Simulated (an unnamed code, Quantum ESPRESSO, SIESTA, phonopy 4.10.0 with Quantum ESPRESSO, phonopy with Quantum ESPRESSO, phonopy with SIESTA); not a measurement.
# Li3SI (Pm-3m): converging finite-displacement phonons

Wanted: convergence of finite-displacement phonons of Li3SI (Pm-3m).

Method: DFT PBEsol, plane waves, GBRV ultrasoft pseudopotentials (first level), in Quantum ESPRESSO 7.5.

The structure was built from a prototype and need not be the compound's stable phase.

### Step 1. Set-up

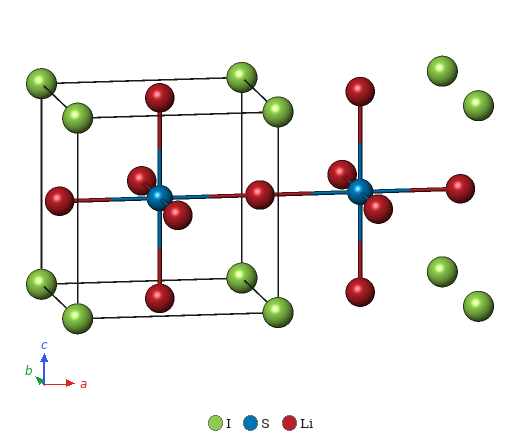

Start, viewed slightly off an axis; iodine green, sulfur blue, lithium red. 2×1×1 cells are drawn. Some periodic images of atoms are drawn too.

Coordinates:

```cif
data_structure
_symmetry_space_group_name_H-M 'Pm-3m'
_symmetry_Int_Tables_number 221
_cell_length_a 4.9400
_cell_length_b 4.9400
_cell_length_c 4.9400
_cell_angle_alpha 90.000
_cell_angle_beta 90.000
_cell_angle_gamma 90.000
_cell_volume 120.55
loop_
_atom_site_label
_atom_site_type_symbol
_atom_site_symmetry_multiplicity
_atom_site_Wyckoff_symbol
_atom_site_fract_x
_atom_site_fract_y
_atom_site_fract_z
_atom_site_occupancy
I1 I 1 a 0.00000 0.00000 0.00000 1
S1 S 1 b 0.50000 0.50000 0.50000 1
Li1 Li 3 c 0.50000 0.50000 0.00000 1
```

### Step 2. A first look

A cheap run with smearing and empty bands tells whether the crystal has a gap, which sets the smearing width and the k meshes later on.

This step: DFT PBEsol, scalar-relativistic, plane waves, PAW; PAW set soft_1 (unnamed code).

File input.yaml:

```yaml
crystal:
  lattice:
    - [4.94, 0.0, 0.0]
    - [0.0, 4.94, 0.0]
    - [0.0, 0.0, 4.94]
  atoms:
    - { symbol: I, position: [0.0, 0.0, 0.0] }
    - { symbol: S, position: [0.5, 0.5, 0.5] }
    - { symbol: Li, position: [0.5, 0.5, 0.0] }
    - { symbol: Li, position: [0.5, 0.0, 0.5] }
    - { symbol: Li, position: [0.0, 0.5, 0.5] }
kpoints:
  mp_grid: { grid: [4, 4, 4] }
hamiltonian:
  xc: pbesol
  pseudopotentials: { kind: paw, paw: { folder: soft_1 }, xc_functional: pbe }
scf:
  occupations: { method: gaussian, width: 0.1 }
output:
  forces: true
  stress: true
  eigenvalues: true
```

On the command line:

```
$ dft run input.yaml --threads 4 --pin off --max-ram 9216MiB --backend cpu --events-out ev --progress --plain --runs-dir out
```

Numbers of over 12 decimals in the logs are rounded to 6 here.

The program printed:

```text
Engine: dft, aarch64-unknown-linux-gnu
Pseudopotentials: kind: paw
Pseudopotential: I, paw, valence charge 17, recommended cutoff 420 eV (normal), soft_1/I.paw
Pseudopotential: S, paw, valence charge 6, recommended cutoff 420 eV (normal), soft_1/S.paw
Pseudopotential: Li, paw, valence charge 3, recommended cutoff 420 eV (normal), soft_1/Li.paw
Functional definition: PBEsol
  exchange = pbesol_x
  correlation = pbesol_c
Crystal: 5 atoms, lattice volume = 120.554 Å³
Basis set: ecut = 420 eV, 2373 PW (Γ), exchange–correlation on 72×72×72 points (8 copies of the dense FFT grid, shifted against one another)
Bands: 21, of which v1, the nominal top of the filled ones, is band 16 counted from 1 (15 counted from 0)
Symmetry: 48 space group operations
Space group: Pm-3m (ITA 221), of the structure as read, at distance tolerance 4.9e-5 Å
k-points: 10 of 64
[...]
Σ components = -8932.251849   (vs F -8932.251849, Δ=0.00e0)
--- Forces (eV/Å), atoms counted from 1 ---
  atom   1  I     -0.00000000     0.00000000    -0.00000000
  atom   2  S      0.00000000    -0.00000000     0.00000000
  atom   3  Li     0.00000000     0.00000000    -0.00000000
  atom   4  Li     0.00000000    -0.00000000     0.00000000
  atom   5  Li     0.00000000     0.00000000     0.00000000
  max |Σ_I F_I| component: 3.33e-29 eV/Å
--- Stress (GPa, compression-positive) ---
       -3.396429       0.000000       0.000000
        0.000000      -3.396429       0.000000
        0.000000       0.000000      -3.396429
  P = ⅓ Tr σ = -3.3964 GPa (-33.964 kbar)
--- Band table (eV; the first three rows and the last of 10) ---
  k-point 0: bands = [... 12 lower, 0.2222, 1.7809, 1.7809, 1.7809, 5.1375, 6.6617, 6.6617, 10.1501]
  k-point 1: bands = [... 12 lower, 0.4376, 1.2201, 1.5519, 1.5519, 6.0627, 6.7878, 7.5806, 8.8794]
  k-point 2: bands = [... 12 lower, 0.9598, 0.9598, 1.0095, 1.0095, 6.9521, 7.1773, 8.4496, 8.7990]
  k-point 9: bands = [... 12 lower, 0.1778, 0.9721, 0.9721, 0.9721, 8.1925, 8.1925, 8.1925, 8.6951]
[key lines of the parts left out:]
SCF converged after 8 iterations
Free energy (F): -8932.251849 eV
Fermi energy:    3.558326 eV
```

Run time: 2.1 s. Hardware: 4 threads of Arm Neoverse V1, shared host; peak memory 0.36 GiB; 4.3 s of CPU time.

Worked out from the results:

| Quantity | Value |
| --- | --- |
| pressure | -3.396 GPa |
| gap on the k-mesh | 3.164 eV |
| volume per atom | 24.11 Å³ |

A gap of 3.2 eV opens on this mesh, so the crystal is taken as an insulator; the start stands at -3.4 GPa.

### Step 3. Relaxing the cell, Quantum ESPRESSO PBEsol

A level has its own equilibrium cell, which is sought here; levels that aren't relaxed below take the first one's cell. Plane waves with GBRV ultrasoft potentials: the basis doesn't move with the atoms and converges with the cutoff.

This step: DFT PBEsol, plane waves, GBRV ultrasoft pseudopotentials (Quantum ESPRESSO 7.5).

File relax.py:

```python
import os
import numpy as np
from ase.io import read, write
from ase.calculators.espresso import Espresso, EspressoProfile
from ase.constraints import FixSymmetry
from ase.optimize import BFGS
from ase.filters import FrechetCellFilter

def calculator(label):
    return Espresso(profile=EspressoProfile(command='mpirun -n 4 pw.x -nk 4', pseudo_dir=os.path.abspath('pseudo')), directory=label,
                    pseudopotentials={'I': 'I.upf', 'S': 'S.upf', 'Li': 'Li.upf'}, kpts=(4, 4, 4),
                    input_data=dict(ecutwfc=61.0, ecutrho=366.0, occupations='smearing', smearing='gaussian', degauss=0.002, conv_thr=1e-10,
                                    mixing_beta=0.7, electron_maxstep=200, tprnfor=True, tstress=True, disk_io='none'))

atoms = read('POSCAR')
atoms.set_constraint(FixSymmetry(atoms, symprec=1e-3))
atoms.calc = calculator('relax')
opt = BFGS(FrechetCellFilter(atoms), trajectory='relax.traj')
if not opt.run(fmax=0.002, steps=80):
    raise RuntimeError('relaxation not converged')
print('cell', atoms.cell.cellpar().round(4), 'volume per atom', round(atoms.get_volume() / len(atoms), 4))
```

File POSCAR:

```
I  S  Li
 1.0000000000000000
     4.9400000000000004    0.0000000000000000    0.0000000000000000
     0.0000000000000000    4.9400000000000004    0.0000000000000000
     0.0000000000000000    0.0000000000000000    4.9400000000000004
 I   S   Li 
   1   1   3
Direct
  0.0000000000000000  0.0000000000000000  0.0000000000000000
  0.5000000000000000  0.5000000000000000  0.5000000000000000
  0.5000000000000000  0.5000000000000000  0.0000000000000000
  0.5000000000000000  0.0000000000000000  0.5000000000000000
  0.0000000000000000  0.5000000000000000  0.5000000000000000
```

On the command line:

```
$ python relax.py
```

The program printed:

```text
[clock times left out]
Step          Energy          fmax
BFGS:    0    -1805.316810        0.512350
BFGS:    1    -1805.327933        0.500848
BFGS:    2    -1805.524311        0.137756
BFGS:    3    -1805.537263        0.026560
BFGS:    4    -1805.537732        0.001073
cell [ 4.6794  4.6794  4.6794 90.     90.     90.    ] volume per atom 20.4933
```

Step by step:

```
step  energy less that of the first step (eV)  volume (Å³)
   1                                   0.0000       120.55
   2                                  -0.0111       120.03
   3                                  -0.2075       106.45
   4                                  -0.2205       101.72
   5                                  -0.2209       102.47
```

```
conventional cell, symmetrised  before  after   change
                         a (Å)   4.940  4.679   -5.3 %
                         b (Å)   4.940  4.679   -5.3 %
                         c (Å)   4.940  4.679   -5.3 %
              volume (Å³/atom)   24.11  20.49  -15.0 %
```

The relaxed structure:

```cif
data_structure
_symmetry_space_group_name_H-M 'P 1'
_symmetry_Int_Tables_number 1
_cell_length_a 4.6794
_cell_length_b 4.6794
_cell_length_c 4.6794
_cell_angle_alpha 90.000
_cell_angle_beta 90.000
_cell_angle_gamma 90.000
_cell_volume 102.47
loop_
_atom_site_label
_atom_site_type_symbol
_atom_site_fract_x
_atom_site_fract_y
_atom_site_fract_z
_atom_site_occupancy
I1 I 0.00000 0.00000 0.00000 1
S2 S 0.50000 0.50000 0.50000 1
Li3 Li 0.50000 0.50000 0.00000 1
Li4 Li 0.50000 0.00000 0.50000 1
Li5 Li 0.00000 0.50000 0.50000 1
```

Numbers from this step:

| Item | Value |
| --- | --- |
| volume per atom | 20.49 Å³ |

The cutoff is raised for this step, since the stress converges more slowly than the forces and a low one would shrink the cell.

### Step 4. Displaced cells, Quantum ESPRESSO PBEsol (own cell)

At the zone centre all cells move alike, so single atoms of the unit cell are moved, by 0.02 Å along the few directions that symmetry leaves unlike. A plane-wave run of another program serves as the yardstick of the series.

File forces.py:

```python
import os
import numpy as np
from ase.io import read, write
from ase.calculators.espresso import Espresso, EspressoProfile
from glob import glob

def calculator(label):
    return Espresso(profile=EspressoProfile(command='mpirun -n 4 pw.x -nk 4', pseudo_dir=os.path.abspath('pseudo')), directory=label,
                    pseudopotentials={'I': 'I.upf', 'S': 'S.upf', 'Li': 'Li.upf'}, kpts=(4, 4, 4),
                    input_data=dict(ecutwfc=45.0, ecutrho=270.0, occupations='smearing', smearing='gaussian', degauss=0.002, conv_thr=1e-10,
                                    mixing_beta=0.7, electron_maxstep=200, tprnfor=True, tstress=False, disk_io='none'))

forces = []
for name in sorted(glob('POSCAR-*')):
    atoms = read(name, format='vasp')
    atoms.calc = calculator(name.replace('POSCAR', 'disp'))
    forces.append(atoms.get_forces())
    print(name, 'energy', round(atoms.get_potential_energy(), 6), 'eV  largest force', round(float(abs(forces[-1]).max()), 5), 'eV/A', flush=True)
np.save('forces.npy', np.array(forces))
```

File POSCAR:

```
I  S  Li
 1.0000000000000000
     4.6794409999999997    0.0000000000000000    0.0000000000000000
     0.0000000000000000    4.6794409999999997    0.0000000000000000
     0.0000000000000000    0.0000000000000000    4.6794409999999997
 I   S   Li 
   1   1   3
Direct
  0.0000000000000000  0.0000000000000000  0.0000000000000000
  0.4999999999999999  0.4999999999999999  0.4999999999999999
  0.4999999999999999  0.4999999999999999  0.0000000000000000
  0.4999999999999999  0.0000000000000000  0.4999999999999999
  0.0000000000000000  0.4999999999999999  0.4999999999999999
```

File displace.py:

```python
import phonopy
from phonopy.interface.calculator import read_crystal_structure, write_supercells_with_displacements

cell, info = read_crystal_structure('POSCAR', interface_mode='vasp')
ph = phonopy.Phonopy(cell, supercell_matrix=[1, 1, 1], primitive_matrix='P')
ph.generate_displacements(distance=0.02)
write_supercells_with_displacements('vasp', ph.supercell, ph.supercells_with_displacements)
ph.save('phonopy_disp.yaml')
print(len(ph.supercells_with_displacements), 'displaced supercells of', len(ph.supercell), 'atoms')
```

On the command line:

```
$ python displace.py
$ python forces.py
```

The program printed:

```text
POSCAR-001 energy -1805.536875 eV  largest force 0.02559 eV/A
POSCAR-002 energy -1805.535839 eV  largest force 0.12256 eV/A
POSCAR-003 energy -1805.536522 eV  largest force 0.07577 eV/A
```

The largest force components lie between 0.026 and 0.12 eV/Å. The forces are taken at 45 Ry, well under the cutoff of the relaxation, so they carry a larger basis error.

### Step 5. From forces to phonons, Quantum ESPRESSO PBEsol (own cell)

Forces over shifts give the constants, symmetry fills in the rest, and the drift of the forces is removed so that the acoustic modes vanish at Γ.

File phonons.py:

```python
import numpy as np
import phonopy

ph = phonopy.load('phonopy_disp.yaml', produce_fc=False, is_nac=False)
f = np.load('forces.npy')
ph.forces = f - f.mean(axis=1, keepdims=True)
ph.produce_force_constants()
ph.symmetrize_force_constants()
ph.run_qpoints([[0, 0, 0]])
print('THz', np.round(ph.qpoints.frequencies[0], 3))
ph.set_irreps([0, 0, 0], degeneracy_tolerance=0.05)
ph.show_irreps()
```

On the command line:

```
$ python phonons.py
```

The program printed:

```text
THz [-0.604 -0.604 -0.604 -0.     0.     0.     0.458  0.458  0.458  4.151
  4.151  4.151 14.963 14.963 14.963]

-------------------------------
  Irreducible representations
-------------------------------
q-point: [0. 0. 0.]
Point group: m-3m
Point group at q-point: m-3m

Original rotation matrices:

     1         2         3         4         5         6
 --------  --------  --------  --------  --------  --------
  1  0  0  -1  0  0   0 -1  0   0  1  0  -1  0  0   1  0  0
  0  1  0   0 -1  0   1  0  0  -1  0  0   0 -1  0   0  1  0
  0  0  1   0  0 -1   0  0  1   0  0 -1   0  0  1   0  0 -1

     7         8         9        10        11        12
 --------  --------  --------  --------  --------  --------
  0  1  0   0 -1  0   1  0  0  -1  0  0   0 -1  0   0  1  0
 -1  0  0   1  0  0   0 -1  0   0  1  0  -1  0  0   1  0  0
  0  0  1   0  0 -1   0  0 -1   0  0  1   0  0 -1   0  0  1

    13        14        15        16        17        18
 --------  --------  --------  --------  --------  --------
 -1  0  0   1  0  0   0  1  0   0 -1  0   0  0  1   0  0 -1
  0  1  0   0 -1  0   1  0  0  -1  0  0   1  0  0  -1  0  0
  0  0 -1   0  0  1   0  0 -1   0  0  1   0  1  0   0 -1  0

    19        20        21        22        23        24
 --------  --------  --------  --------  --------  --------
  0  0  1   0  0 -1   0  0  1   0  0 -1   0  0  1   0  0 -1
  0 -1  0   0  1  0  -1  0  0   1  0  0   0  1  0   0 -1  0
  1  0  0  -1  0  0   0 -1  0   0  1  0  -1  0  0   1  0  0

    25        26        27        28        29        30
 --------  --------  --------  --------  --------  --------
  0  0 -1   0  0  1   0  0 -1   0  0  1   0  0 -1   0  0  1
  1  0  0  -1  0  0   0 -1  0   0  1  0  -1  0  0   1  0  0
  0 -1  0   0  1  0  -1  0  0   1  0  0   0  1  0   0 -1  0

    31        32        33        34        35        36
 --------  --------  --------  --------  --------  --------
  0  0 -1   0  0  1   0  1  0   0 -1  0   1  0  0  -1  0  0
[...]
37        38        39        40        41        42
 --------  --------  --------  --------  --------  --------
[...]
43        44        45        46        47        48
 --------  --------  --------  --------  --------  --------
[...]
Transformation matrix:

 1.000  0.000  0.000
 0.000  1.000  0.000
 0.000  0.000  1.000

Rotation matrices after transformation matrix:

     E         i        C4        S4       C4^2       sgh
 --------  --------  --------  --------  --------  --------
[...]
C4        S4       C4^2       sgh       C2        sgd
 --------  --------  --------  --------  --------  --------
[...]
C4^2       sgh       C2        sgd       C3        S6
 --------  --------  --------  --------  --------  --------
[...]
C2        sgd       C3        S6        C4        S4
 --------  --------  --------  --------  --------  --------
[...]
C3        S6        C2        sgd       C3        S6
 --------  --------  --------  --------  --------  --------
[...]
C4        S4        C3        S6        C4        S4
 --------  --------  --------  --------  --------  --------
[...]
0  1  0   0 -1  0   0  0  1   0  0 -1   0  0  1   0  0 -1
  1  0  0  -1  0  0   1  0  0  -1  0  0   0 -1  0   0  1  0

    C3        S6        C2        sgd       C3        S6
 --------  --------  --------  --------  --------  --------
  0 -1  0   0  1  0  -1  0  0   1  0  0   0 -1  0   0  1  0
  0  0  1   0  0 -1   0  0  1   0  0 -1   0  0 -1   0  0  1
 -1  0  0   1  0  0   0  1  0   0 -1  0   1  0  0  -1  0  0

    C2        sgd       C3        S6        C4        S4
 --------  --------  --------  --------  --------  --------
 -1  0  0   1  0  0   0  1  0   0 -1  0   1  0  0  -1  0  0
  0  0 -1   0  0  1   0  0 -1   0  0  1   0  0 -1   0  0  1
  0 -1  0   0  1  0  -1  0  0   1  0  0   0  1  0   0 -1  0

Character table:

  1 (  -0.604): T1u
    ( 3,   0.0) ( 3, 180.0) ( 1,   0.0) ( 1, 180.0) ( 1, 180.0) ( 1,   0.0)
    ( 1,   0.0) ( 1, 180.0) ( 1, 180.0) ( 1,   0.0) ( 1, 180.0) ( 1,   0.0)
    ( 1, 180.0) ( 1,   0.0) ( 1, 180.0) ( 1,   0.0) ( 0,   0.0) ( 0,   0.0)
    ( 1, 180.0) ( 1,   0.0) ( 0,   0.0) ( 0,   0.0) ( 1,   0.0) ( 1, 180.0)
    ( 0,   0.0) ( 0,   0.0) ( 1, 180.0) ( 1,   0.0) ( 0,   0.0) ( 0,   0.0)
    ( 1,   0.0) ( 1, 180.0) ( 0,   0.0) ( 0,   0.0) ( 1,   0.0) ( 1, 180.0)
    ( 0,   0.0) ( 0,   0.0) ( 1, 180.0) ( 1,   0.0) ( 0,   0.0) ( 0,   0.0)
    ( 1, 180.0) ( 1,   0.0) ( 0,   0.0) ( 0,   0.0) ( 1,   0.0) ( 1, 180.0)

  4 (   0.000): T1u
    ( 3,   0.0) ( 3, 180.0) ( 1,   0.0) ( 1, 180.0) ( 1, 180.0) ( 1,   0.0)
    ( 1,   0.0) ( 1, 180.0) ( 1, 180.0) ( 1,   0.0) ( 1, 180.0) ( 1,   0.0)
    ( 1, 180.0) ( 1,   0.0) ( 1, 180.0) ( 1,   0.0) ( 0,   0.0) ( 0,   0.0)
    ( 1, 180.0) ( 1,   0.0) ( 0,   0.0) ( 0,   0.0) ( 1,   0.0) ( 1, 180.0)
    ( 0,   0.0) ( 0,   0.0) ( 1, 180.0) ( 1,   0.0) ( 0,   0.0) ( 0,   0.0)
    ( 1,   0.0) ( 1, 180.0) ( 0,   0.0) ( 0,   0.0) ( 1,   0.0) ( 1, 180.0)
    ( 0,   0.0) ( 0,   0.0) ( 1, 180.0) ( 1,   0.0) ( 0,   0.0) ( 0,   0.0)
    ( 1, 180.0) ( 1,   0.0) ( 0,   0.0) ( 0,   0.0) ( 1,   0.0) ( 1, 180.0)

  7 (   0.458): T2u
[...]
10 (   4.151): T1u
[...]
13 (  14.963): T1u
    ( 3,   0.0) ( 3, 180.0) ( 1,   0.0) ( 1, 180.0) ( 1, 180.0) ( 1,   0.0)
    ( 1,   0.0) ( 1, 180.0) ( 1, 180.0) ( 1,   0.0) ( 1, 180.0) ( 1,   0.0)
    ( 1, 180.0) ( 1,   0.0) ( 1, 180.0) ( 1,   0.0) ( 0,   0.0) ( 0,   0.0)
    ( 1, 180.0) ( 1,   0.0) ( 0,   0.0) ( 0,   0.0) ( 1,   0.0) ( 1, 180.0)
    ( 0,   0.0) ( 0,   0.0) ( 1, 180.0) ( 1,   0.0) ( 0,   0.0) ( 0,   0.0)
    ( 1,   0.0) ( 1, 180.0) ( 0,   0.0) ( 0,   0.0) ( 1,   0.0) ( 1, 180.0)
    ( 0,   0.0) ( 0,   0.0) ( 1, 180.0) ( 1,   0.0) ( 0,   0.0) ( 0,   0.0)
    ( 1, 180.0) ( 1,   0.0) ( 0,   0.0) ( 0,   0.0) ( 1,   0.0) ( 1, 180.0)
```

Numbers from this step:

```yaml
highest_optical_zone_centre_mode_no_lo_to_term: 499.1 cm⁻¹
lowest_optical_zone_centre_mode: -20.16 cm⁻¹
```

No LO-TO term; unit eigenvectors of the mass-weighted matrix. Modes at Γ, with each element's share of the kinetic energy (negative means imaginary):

```
mode  frequency (cm⁻¹)  symmetry  I %  S %  Li %
   1             -20.2       T1u   19    5    76
   2             -20.2       T1u   19    5    76
   3             -20.2       T1u   19    5    76
   4               0.0       T1u   71   18    12
   5               0.0       T1u   71   18    12
   6               0.0       T1u   71   18    12
   7              15.3       T2u    0    0   100
   8              15.3       T2u    0    0   100
   9              15.3       T2u    0    0   100
  10             138.4       T1u   11   61    28
  11             138.4       T1u   11   61    28
  12             138.4       T1u   11   61    28
  13             499.1       T1u    0   16    84
  14             499.1       T1u    0   16    84
  15             499.1       T1u    0   16    84
```

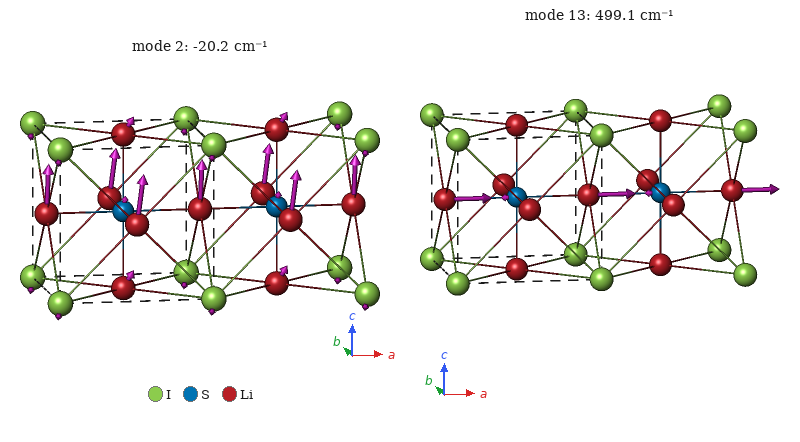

Displacement patterns of modes 2 and 13 at Γ; arrows are exaggerated. 2×1×1 cells are drawn. Some periodic images of atoms are drawn too.

The lowest optical mode at Γ is imaginary, 20i cm⁻¹.

### Step 6. Displaced cells, energy shift 0.001 Ry

The energy shift sets how far the orbitals reach: a small one means longer, softer and dearer orbitals. Strictly confined atomic orbitals (TZP) keep the basis small; forces then carry an error of the basis and a ripple from the real-space grid.

This step: DFT PBEsol, numerical atomic orbitals (TZP), PseudoDojo norm-conserving pseudopotentials converted to PSML (SIESTA 5.4.2).

File forces.py:

```python
import os
import numpy as np
from ase.io import read, write
from ase.units import Rydberg
from ase.calculators.siesta import Siesta
from ase.calculators.siesta.parameters import Species
from glob import glob

def calculator(label):
    return Siesta(label='siesta', directory=label, command='mpirun -n 4 siesta < PREFIX.fdf > PREFIX.out', xc='PBEsol', basis_set='TZP',
                  energy_shift=0.001 * Rydberg, mesh_cutoff=800 * Rydberg, spin='non-polarized', pseudo_path=os.path.abspath('pseudo'), symlink_pseudos=True,
                  species=[Species(symbol=e, basis_set='TZP', pseudopotential=e + '.psml') for e in ['I', 'S', 'Li']],
                  fdf_arguments={'kgrid.MonkhorstPack': ['4 0 0 0.0', '0 4 0 0.0', '0 0 4 0.0'], 'SCF.DM.Tolerance': 1e-6, 'MaxSCFIterations': 200, 'SCF.MustConverge': True,
                                 'ElectronicTemperature': '0.01 eV', 'SCF.Mixer.Weight': 0.2, 'SCF.Mixer.History': 8, 'Diag.ParallelOverK': True, 'PAO.Polarization.NonPerturbative': True,
                                 'Grid.CellSampling': ['0.5 0.5 0.0', '0.5 0.0 0.5', '0.0 0.5 0.5']})

forces = []
for name in sorted(glob('POSCAR-*')):
    atoms = read(name, format='vasp')
    atoms.calc = calculator(name.replace('POSCAR', 'disp'))
    forces.append(atoms.get_forces())
    print(name, 'energy', round(atoms.get_potential_energy(), 6), 'eV  largest force', round(float(abs(forces[-1]).max()), 5), 'eV/A', flush=True)
np.save('forces.npy', np.array(forces))
```

POSCAR is that of step 4.

displace.py is that of step 4.

On the command line:

```
$ python displace.py
$ python forces.py
```

The program printed:

```text
POSCAR-001 energy -1242.149492 eV  largest force 0.02711 eV/A
POSCAR-002 energy -1242.148428 eV  largest force 0.13217 eV/A
POSCAR-003 energy -1242.149141 eV  largest force 0.08193 eV/A
```

The largest force components lie between 0.027 and 0.13 eV/Å.

(Part 1 of 3 ends here.)

[Host names and launcher messages were left out of these logs when they were recorded.]

[Logs are printed without paths, hosts, clocks, repeated set-up lines and the standing remarks that a program may print on its own settings, such as how far it seeks lower states.]

[Hosts, paths, dates, database ids (printed as entryN), source tags and the programs' standing remarks are cut or masked in the printed files.]
